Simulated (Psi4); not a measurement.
# MP2/def2-SVP run of C3H8S (1-propanethiol)

What is the vertical singlet–triplet gap of C3H8S (1-propanethiol) at MP2/def2-SVP? 

The results are computed with Psi4 1.11.

1 further run of the same task is left out (set aside as unsound or not needed).

## Step 1: The molecule

The species is C3H8S (12 atoms), meant as a singlet with charge 0. SMILES: `CCCS`. The coordinates come from a PBE0-D4/def2-TZVP relaxation. This is one conformer, not always the lowest.

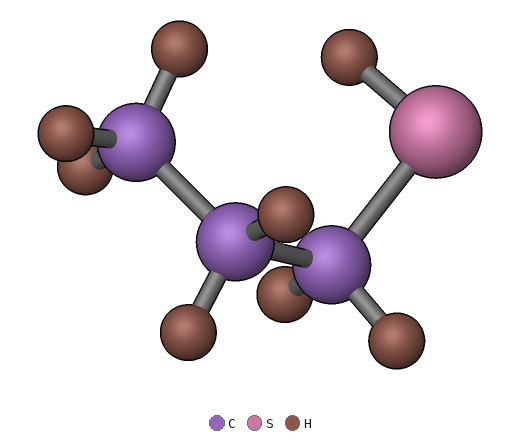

The structure, seen from a chosen angle (carbon purple, sulfur pink, hydrogen brown).

## Step 2: The energy at MP2/def2-SVP

input.inp reads:

```
memory 1.6 GB

molecule {
  C
  C 1 1.517295
  C 2 1.519274 1 113.92492
  S 3 1.814052 2 115.29223 1 66.08452
  H 1 1.094278 2 111.20911 3 56.51185
  H 1 1.092476 5 108.02647 2 122.3277
  H 1 1.091798 6 107.43644 5 -115.90516
  H 2 1.096588 1 109.46865 7 55.91889
  H 2 1.094164 8 106.68341 3 -116.83234
  H 3 1.092475 2 110.29894 9 60.16983
  H 3 1.092713 10 106.90431 2 -120.98099
  H 4 1.341554 3 97.57029 10 167.2336
  units angstrom
  symmetry c1
  no_reorient
  no_com
}

set globals {
  basis           def2-SVP
  puream          true
  e_convergence   1e-09
  d_convergence   1e-08
  scf_type        pk
  num_frozen_docc 8
  mp2_type        conv
}

energy_value, wavefunction = energy('mp2', return_wfn=True)
```

The run is started by

```
$ psi4 -n 1 input.inp input.out
```

input.out, cut to the lines that bear on the results:

```text
[...]
  Running in c1 symmetry.
[...]
  Nuclear repulsion =  167.166500363860990
[...]
  Multiplicity = 1
[...]
  Nalpha       = 21
  Nbeta        = 21
[...]
    Number of basis functions: 100
[...]
   @RHF iter   1:  -515.47087204123420   -3.32124e-01   3.90846e-03 DIIS/ADIIS
[...]
   @RHF iter  11:  -515.58152312766890   -1.14824e-11   8.45041e-09 DIIS
[...]
    Orbital Energies [Eh]
    ---------------------
    Doubly Occupied:
       1A    -91.907095     2A    -11.259640     3A    -11.231411
       4A    -11.224198     5A     -8.942716     6A     -6.630759
       7A     -6.629344     8A     -6.627157     9A     -1.080741
      10A     -0.983263    11A     -0.884902    12A     -0.784167
      13A     -0.642330    14A     -0.622376    15A     -0.573272
      16A     -0.551734    17A     -0.508000    18A     -0.492107
      19A     -0.480402    20A     -0.441682    21A     -0.351821
[...]
  @RHF Final Energy:  -515.58152312766890
   => Energetics <=
    Nuclear Repulsion Energy =            167.1665003638609903
    One-Electron Energy =               -1039.7978093924964469
    Two-Electron Energy =                 357.0497859009665831
    Total Energy =                       -515.5815231276687882
[...]
 Multipole Moments:
 ------------------------------------------------------------------------------------
     Multipole            Electronic (a.u.)      Nuclear  (a.u.)        Total (a.u.)
 ------------------------------------------------------------------------------------
 L = 1.  Multiply by 2.5417464519 to convert [e a0] to [Debye]
 Dipole X            :          3.8736229           -4.4174553           -0.5438324
 Dipole Y            :         -4.7345507            5.0390176            0.3044669
 Dipole Z            :          3.0379103           -3.2807890           -0.2428787
 Magnitude           :                                                    0.6689124
[...]
	SCS-MP2 Total Energy (a.u.)        :  -516.15583977717017
	SOS-MP2 Total Energy (a.u.)        :  -516.11289036306800
	SCSN-MP2 Total Energy (a.u.)       :  -515.80829603412815
[...]
	SOS-PI-MP2 Total Energy (a.u.)     :  -516.20145156896785
[...]
	MP2 Total Energy (a.u.)            :  -516.15317739947466
[...]
```

It took 5.4 s on 1 thread of Intel Xeon 6975P-C (Granite Rapids), shared host; peak memory 0.6 GiB.

## Step 3: The triplet, same level

job.py reads:

```python
import psi4

psi4.set_memory('1600 MB')
psi4.set_num_threads(1)
psi4.set_output_file('output.dat', False)

molecule = psi4.geometry("""
0 3
C
C 1 1.517295
C 2 1.519274 1 113.92492
S 3 1.814052 2 115.29223 1 66.08452
H 1 1.094278 2 111.20911 3 56.51185
H 1 1.092476 5 108.02647 2 122.3277
H 1 1.091798 6 107.43644 5 -115.90516
H 2 1.096588 1 109.46865 7 55.91889
H 2 1.094164 8 106.68341 3 -116.83234
H 3 1.092475 2 110.29894 9 60.16983
H 3 1.092713 10 106.90431 2 -120.98099
H 4 1.341554 3 97.57029 10 167.2336
units angstrom
symmetry c1
no_reorient
no_com
""")

psi4.set_options({
    'basis': 'def2-SVP',
    'reference': 'uhf',
    'puream': True,
    'e_convergence': 1e-09,
    'd_convergence': 1e-08,
    'scf_type': 'pk',
    'num_frozen_docc': 8,
    'mp2_type': 'conv',
    'maxiter': 100,
})

result, w = psi4.energy('mp2', molecule=molecule, return_wfn=True)
print('E =', round(result, 9))
```

The run is started by

```
$ python job.py
```

output.dat, cut to the lines that bear on the results:

```text
[...]
  Running in c1 symmetry.
[...]
  Nuclear repulsion =  167.166500363860990
[...]
  Multiplicity = 3
[...]
  Nalpha       = 22
  Nbeta        = 20
[...]
    Number of basis functions: 100
[...]
   @UHF iter   1:  -515.21804280044000   -7.92947e-02   4.33214e-03 ADIIS/DIIS
[...]
   @UHF iter  27:  -515.37878175303308   -9.09495e-12   6.19457e-09 DIIS
[...]
   @S^2 Observed:                2.022515935E+00
[...]
    Orbital Energies [Eh]
    ---------------------
    Alpha Occupied:
       1A    -91.977986     2A    -11.274856     3A    -11.249081
       4A    -11.221816     5A     -9.013590     6A     -6.713552
       7A     -6.700556     8A     -6.693659     9A     -1.119997
      10A     -1.025886    11A     -0.913255    12A     -0.804304
      13A     -0.669231    14A     -0.641125    15A     -0.592171
      16A     -0.584501    17A     -0.525753    18A     -0.509616
      19A     -0.498910    20A     -0.483586    21A     -0.463942
      22A     -0.126568
    Alpha Virtual:
      23A      0.165269    24A      0.189743    25A      0.212093
[...]
  @UHF Final Energy:  -515.37878175303308
   => Energetics <=
    Nuclear Repulsion Energy =            167.1665003638609903
    One-Electron Energy =               -1038.4630228043390616
    Two-Electron Energy =                 355.9177406874450185
    Total Energy =                       -515.3787817530330813
  UHF NO Occupations:
  HONO-2 :   20  A 1.9924219
  HONO-1 :   21  A 1.0000000
[...]
 Multipole Moments:
 ------------------------------------------------------------------------------------
     Multipole            Electronic (a.u.)      Nuclear  (a.u.)        Total (a.u.)
 ------------------------------------------------------------------------------------
 L = 1.  Multiply by 2.5417464519 to convert [e a0] to [Debye]
 Dipole X            :          3.9684205           -4.4174553           -0.4490348
 Dipole Y            :         -4.4300868            5.0390176            0.6089308
 Dipole Z            :          4.0340174           -3.2807890            0.7532285
 Magnitude           :                                                    1.0676058
[...]
	SCS-MP2 Total Energy (a.u.)        :  -515.93526315776080
	SOS-MP2 Total Energy (a.u.)        :  -515.89277582931379
	SCSN-MP2 Total Energy (a.u.)       :  -515.60311484723331
[...]
	SOS-PI-MP2 Total Energy (a.u.)     :  -515.97844150869389
[...]
	MP2 Total Energy (a.u.)            :  -515.93457213527472
[...]
```

The script printed:

```text
E = -515.934572135
```

Run time: 7.8 s. Hardware: 1 thread of Intel Xeon 6975P-C (Granite Rapids), shared host; peak memory 0.6 GiB.

## Step 4: Results

Level: MP2/def2-SVP, 8 core orbitals frozen.

```
                                                           quantity          value
                                              singlet: total energy  -516.15318 Eh
                       singlet: HOMO energy (Hartree–Fock orbitals)       -9.57 eV
                       singlet: LUMO energy (Hartree–Fock orbitals)        4.38 eV
                     singlet: HOMO–LUMO gap (Hartree–Fock orbitals)       13.95 eV
               singlet: correlation energy (8 core orbitals frozen)     -571.7 mEh
                                              triplet: total energy  -515.93457 Eh
triplet: HOMO energy (Hartree–Fock orbitals) (highest over α and β)       -3.44 eV
 triplet: LUMO energy (Hartree–Fock orbitals) (lowest over α and β)        0.18 eV
               triplet: correlation energy (8 core orbitals frozen)     -555.8 mEh
                         triplet: ⟨S²⟩ of the reference determinant          2.023
                   vertical energy of the triplet above the singlet       5.949 eV
```

At this shape the triplet lies 5.95 eV (137 kcal/mol) above the singlet.
